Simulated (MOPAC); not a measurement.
**PM3(4 orbitals) (COSMO ε = 40, active occupied 2, ci CISDT, root 1, solvent radius 0.5 angstrom) run of SiCl2OF (SMILES [O][Si](F)(Cl)Cl)**

Aim: the energy change on altering one bond length of SiCl2OF at PM3(4 orbitals) (COSMO ε = 40, active occupied 2, ci CISDT, root 1, solvent radius 0.5 angstrom), from 2 runs. 

Program for the calculation: MOPAC 23.2.5.

7 further runs of the same task are left out: 1 that didn't finish, 6 set aside as unsound or not needed.

### 1 The structure to begin with

The species is SiCl2OF (5 atoms), meant as a doublet with charge 0. SMILES: `[O][Si](F)(Cl)Cl`. The shape is that of a PBE0-D4/def2-TZVP optimisation.

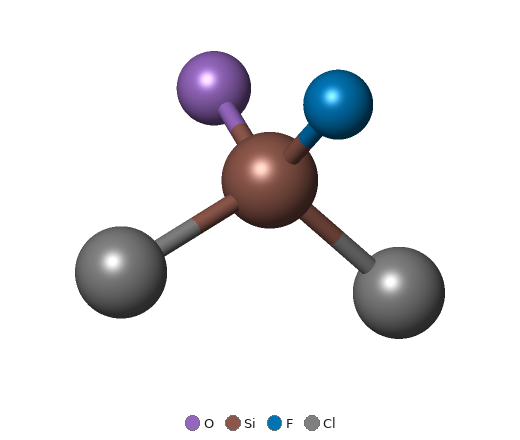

The structure, seen from a chosen angle (oxygen purple, silicon brown, fluorine blue, chlorine grey).

### 2 The vertical excitations at PM3(4 orbitals) (COSMO ε = 40, active occupied 2, ci CISDT, root 1, solvent radius 0.5 angstrom)

Contents of mol.sdf:

```

     RDKit          3D

  5  4  0  0  0  0  0  0  0  0999 V2000
    1.2052   -1.1209    0.3510 O   0  0  0  0  0  1  0  0  0  0  0  0
    0.0020   -0.0373    0.0719 Si  0  0  0  0  0  4  0  0  0  0  0  0
   -0.9445    0.1755    1.3111 F   0  0  0  0  0  0  0  0  0  0  0  0
   -1.0886   -0.8158   -1.4285 Cl  0  0  0  0  0  0  0  0  0  0  0  0
    0.8757    1.7250   -0.3470 Cl  0  0  0  0  0  0  0  0  0  0  0  0
  2  1  1  0
  3  2  1  0
  4  2  1  0
  5  2  1  0
M  RAD  1   1   2
M  END
$$$$
```

Contents of cl2fosi.mop:

```
PM3 NSPA=162 RSOLV=0.5 EPS=40 DOUBLET C.I.=(4,2) CISDT N**2=2.008 1SCF MECI RHF THREADS=1 AUX(PRECISION=6)


O    0.000000  1    0.000000  1    0.000000  1     0   0   0
Si   1.643100  1    0.000000  1    0.000000  1     1   0   0
F    1.573773  1  113.317621  1    0.000000  1     2   1   0
Cl   2.011634  1  105.573444  1  241.666684  1     2   1   3
Cl   2.011102  1  107.166566  1  118.869733  1     2   1   3
```

Started as:

```sh
$ obabel mol.sdf -omopin -xk "PM3 NSPA=162 RSOLV=0.5 EPS=40 DOUBLET C.I.=(4,2) CISDT N**2=2.008 1SCF MECI RHF THREADS=1 AUX(PRECISION=6)" -O cl2fosi.mop
$ mopac cl2fosi.mop
```

cl2fosi.out:

```text
MOPAC v23.2.5
PM3 CALCULATION RESULTS

 *  PM3        - The PM3 Hamiltonian to be used
 *  CISDT      - C.I. USES 1, 2 AND 3 ELECTRON EXCITATIONS
 *  DOUBLET    - SPIN STATE DEFINED AS A DOUBLET
 *  RHF        - RESTRICTED HARTREE-FOCK CALCULATION
 *  C.I.=(N,M) - 2 DOUBLY FILLED LEVELS USED IN A C.I. INVOLVING 4 M.O.'S
 *  EPS=40     - USE COSMO IMPLICIT SOLVATION MODEL
 *  RSOLV=  0.500
 *  N**2=2.008 - USED IN COSMO-CI
 *  NSPA=  162
 *  1SCF       - DO 1 SCF AND THEN STOP
 *  THREADS=1  - MULTI-THREADING NOT USED
 *  AUX        - OUTPUT AUXILIARY INFORMATION
 *  MECI       - M.E.C.I. WORKING TO BE PRINTED
PM3 NSPA=162 RSOLV=0.5 EPS=40 DOUBLET C.I.=(4,2) CISDT N**2=2.008 1SCF MECI RHF THREADS=1 AUX(PRECISION=6)

  ATOM    CHEMICAL      BOND LENGTH      BOND ANGLE     TWIST ANGLE
 NUMBER    SYMBOL       (ANGSTROMS)      (DEGREES)       (DEGREES)
   (I)                     NA:I           NB:NA:I       NC:NB:NA:I       NA    NB    NC
     1       O          0.00000000  *    0.0000000  *    0.0000000  *     0     0     0
     2      Si          1.64310000  *    0.0000000  *    0.0000000  *     1     0     0
     3       F          1.57377300  *  113.3176210  *    0.0000000  *     2     1     0
     4      Cl          2.01163400  *  105.5734440  * -118.3333160  *     2     1     3
     5      Cl          2.01110200  *  107.1665660  *  118.8697330  *     2     1     3

          CARTESIAN COORDINATES

    NO.       ATOM           X           Y           Z

     1         O          0.0000      0.0000      0.0000
     2        Si          1.6431      0.0000      0.0000
     3         F          2.2660      1.4452      0.0000
     4        Cl          2.1832     -0.9197     -1.7056
     5        Cl          2.2367     -0.9277      1.6827

           Empirical Formula: O Si F Cl2  =     5 atoms

      MOLECULAR POINT GROUP   :   Cs

 DOUBLET STATE CALCULATION

      THERE ARE   15 DOUBLY FILLED LEVELS

      RHF CALCULATION, NO. OF DOUBLY OCCUPIED LEVELS = 15

                       NO. OF SINGLY OCCUPIED LEVELS =    1

 -------------------------------------------------------------------------------
 PM3 NSPA=162 RSOLV=0.5 EPS=40 DOUBLET C.I.=(4,2) CISDT N**2=2.008 1SCF MECI RHF THREADS=1 AUX(PRECISION=6)

     1SCF WAS SPECIFIED, SO BFGS WAS NOT USED
     SCF FIELD WAS ACHIEVED

                              PM3 CALCULATION

          FINAL HEAT OF FORMATION =       -195.96787 KCAL/MOL =    -819.92955 KJ/MOL
          VAN DER WAALS AREA      =        123.22 SQUARE ANGSTROMS

          DIELECTRIC ENERGY       =         -0.24661 EV
          COSMO AREA              =        123.22 SQUARE ANGSTROMS
          COSMO VOLUME            =        109.55 CUBIC ANGSTROMS

          IONIZATION POTENTIAL    =         10.158557 EV          STATE:   1 DOUBLET A"
          HOMO (SOMO) LUMO (EV)   =      -10.889 ( -7.326) -0.423
          NO. OF FILLED LEVELS    =         15
          AND NO. OF OPEN LEVELS  =          1
          MOLECULAR WEIGHT        =        133.9893         POINT GROUP:  Cs

          MOLECULAR DIMENSIONS (Angstroms)

            Atom       Atom       Distance
           Cl     5   Cl     4     3.38877
            O     1    F     3     2.68749
            O     1   Cl     5     1.96714

          SCF CALCULATIONS        =          2

          WALL-CLOCK TIME         =      0.039 SECONDS
          COMPUTATION TIME        =      0.038 SECONDS

  ATOM    CHEMICAL      BOND LENGTH      BOND ANGLE     TWIST ANGLE
 NUMBER    SYMBOL       (ANGSTROMS)      (DEGREES)       (DEGREES)
   (I)                     NA:I           NB:NA:I       NC:NB:NA:I       NA    NB    NC
     1       O          0.00000000  *    0.0000000  *    0.0000000  *     0     0     0
     2      Si          1.64310000  *    0.0000000  *    0.0000000  *     1     0     0
     3       F          1.57377300  *  113.3176210  *    0.0000000  *     2     1     0
     4      Cl          2.01163400  *  105.5734440  * -118.3333160  *     2     1     3
     5      Cl          2.01110200  *  107.1665660  *  118.8697330  *     2     1     3

                             CARTESIAN COORDINATES

   1    O        0.000000000     0.000000000     0.000000000
   2   Si        1.643100000     0.000000000     0.000000000
   3    F        2.266043336     1.445234602     0.000000000
   4   Cl        2.183170171    -0.919671107    -1.705637891
   5   Cl        2.236677887    -0.927742639     1.682703224

           Empirical Formula: O Si F Cl2  =     5 atoms

      MOLECULAR POINT GROUP   :   Cs

                  EIGENVALUES
 -55.52040 -55.41569 -32.77132 -21.83590 -16.77029 -16.46946 -16.35515 -14.80644
 -13.08212 -12.71677 -12.00499 -11.16808 -11.04316 -10.92255 -10.88948  -7.32614
  -0.42300   1.16209   1.69095   2.00538

              NET ATOMIC CHARGES AND DIPOLE CONTRIBUTIONS

  ATOM NO.   TYPE          CHARGE      No. of ELECS.   s-Pop       p-Pop
    1          O          -0.382171        6.3822     1.88045     4.50172
    2         Si           1.284497        2.7155     0.83746     1.87804
    3          F          -0.285348        7.2853     1.61192     5.67342
    4         Cl          -0.299494        7.2995     1.96799     5.33151
    5         Cl          -0.317485        7.3175     1.96773     5.34976
 DIPOLE           X         Y         Z       TOTAL
 POINT-CHG.     0.480     0.757    -0.112     0.903
 HYBRID        -0.084     0.118     0.029     0.148
 SUM            0.397     0.875    -0.083     0.964

          ATOMIC ORBITAL ELECTRON POPULATIONS

     Atom    s        px        py        pz
    1  O   1.88045   1.52720   1.92224   1.05227
    2 Si   0.83746   0.60814   0.64526   0.62464
    3  F   1.61192   1.92373   1.79854   1.95115
    4 Cl   1.96799   1.90737   1.85497   1.56916
    5 Cl   1.96773   1.90499   1.85305   1.59173

          MULTI-ELECTRON CONFIGURATION INTERACTION CALCULATION

          COMPONENT OF SPIN  =  0.5

           NO OF CONFIGURATIONS CONSIDERED = 24

 CONFIGURATIONS CONSIDERED IN C.I.
 M.O. NUMBER :        14  15  16  17
          ENERGY

              1        1   1   1   0
         -2.5955       1   1   0   0

              2        1   1   1   0
          1.2793       1   0   1   0

              3        1   1   1   0
          2.2267       1   0   0   1

              4        1   1   1   0
          0.6342       0   1   1   0

              5        1   1   1   0
          2.2698       0   1   0   1

              6        1   1   1   0
          5.1674       0   0   1   1

              7        1   1   0   1
          4.3212       1   1   0   0

              8        1   1   0   1
          2.1878       1   0   1   0

              9        1   1   0   1
          9.1424       1   0   0   1

             10        1   1   0   1
          2.4007       0   1   1   0

             11        1   1   0   1
         10.0436       0   1   0   1

             12        1   1   0   1
          6.9330       0   0   1   1

             13        1   0   1   1
          2.1413       1   1   0   0

             14        1   0   1   1
          6.4151       1   0   1   0

             15        1   0   1   1
          7.3615       1   0   0   1

             16        1   0   1   1
          5.6983       0   1   1   0

             17        1   0   1   1
          7.3331       0   1   0   1

             18        1   0   1   1
         10.6297       0   0   1   1

             19        0   1   1   1
          2.3209       1   1   0   0

             20        0   1   1   1
          5.6650       1   0   1   0

             21        0   1   1   1
          7.4695       1   0   0   1

             22        0   1   1   1
          5.1493       0   1   1   0

             23        0   1   1   1
          7.6420       0   1   0   1

             24        0   1   1   1
         10.0090       0   0   1   1

  STATE       ENERGY (EV)        Q.N.  SPIN   SYMMETRY              POLARIZATION
         ABSOLUTE     RELATIVE                                X           Y           Z

    1+   -2.615225    0.000000     1+  DOUBLET     A"
    2     0.175702    2.790928     1   DOUBLET     A'        0.0007      0.0002      0.1470
    3     0.643067    3.258292     2   DOUBLET     A"        0.0154      0.0027      0.0004
    4     1.925690    4.540916     1   QUARTET     A'
    5     1.978059    4.593284     1   QUARTET     A"
    6     1.970882    4.586108     2   DOUBLET     A'        0.0000      0.0000      0.0889
    7     2.192835    4.808061     3   DOUBLET     A"        0.0216      0.0114      0.0022
    8     2.309321    4.924546     3   DOUBLET     A'        0.0005      0.0002      0.3507
    9     2.494617    5.109842     4   DOUBLET     A"        0.0008      0.0007      0.0042
   10     4.060843    6.676068     4   DOUBLET     A'        0.0002      0.0001      0.1449
   11     4.656285    7.271511     5   DOUBLET     A'        0.0000      0.0000      0.0185
   12     4.429971    7.045196     2   QUARTET     A"
   13     4.756439    7.371665     5   DOUBLET     A"        0.0015      0.0005      0.0000
   14     5.407137    8.022362     1   DOUBLET     ????      0.0000      0.0000      0.0001
   15     5.658241    8.273466     2   DOUBLET     ????      0.0000      0.0000      0.0006
   16     6.479142    9.094367     2   QUARTET     A'
   17     6.681512    9.296738     6   DOUBLET     A"        0.0001      0.0001      0.0000
   18     6.790123    9.405349     6   DOUBLET     A'        0.0000      0.0000      0.0007
   19     7.706942   10.322168     7   DOUBLET     A'        0.0000      0.0000      0.0001
   20     7.771533   10.386759     7   DOUBLET     A"        0.0001      0.0001      0.0000
   21     8.947295   11.562520     8   DOUBLET     A"
   22     9.793030   12.408255     8   DOUBLET     A'        0.0000      0.0000      0.0008
   23     9.591185   12.206410     9   DOUBLET     A"
   24     9.797550   12.412775     9   DOUBLET     A'

           'RELATIVE ENERGY' Is relative to the lowest state calculated.
           This may or may not be the ground state.
           The "+" symbol indicates the root used.

 *                    *
 * JOB ENDED NORMALLY *
 *                    *

 TOTAL JOB TIME:             0.05 SECONDS

 == MOPAC DONE ==
```

Wall time 0.06 s (1 thread of Intel Xeon 6975P-C (Granite Rapids), shared host).

The roots found:

```tsv
excited state	energy (eV)	label
1	2.791	doublet
2	3.258	doublet
3	4.541	quartet
4	4.593	quartet
5	4.586	doublet
6	4.808	doublet
7	4.925	doublet
8	5.110	doublet
9	6.676	doublet
10	7.272	doublet
11	7.045	quartet
12	7.372	doublet
13	8.022	doublet
14	8.273	doublet
15	9.094	quartet
16	9.297	doublet
17	9.405	doublet
18	10.322	doublet
19	10.387	doublet
20	11.563	doublet
```

(Part 1 of 2 ends here.)
